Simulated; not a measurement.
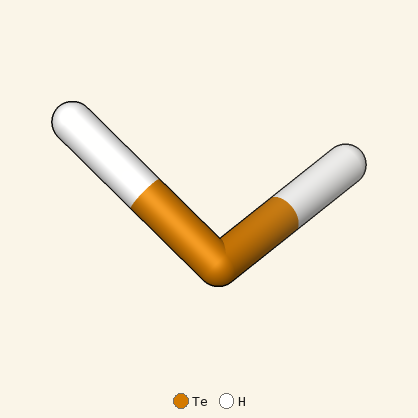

Simulated data, not a measurement (program: the program).

A stick model of a molecule.

What does the picture show?

Formula H2Te. This geometry has C2v symmetry. Coordination: 1 Te bent.

Run time: the PBE0-D4/def2-TZVP relaxation behind this (3 atoms in its input) took 0.4 s of wall time on 2 threads of Arm Neoverse V2. The host was shared, so the time is rough. The program was a development build.
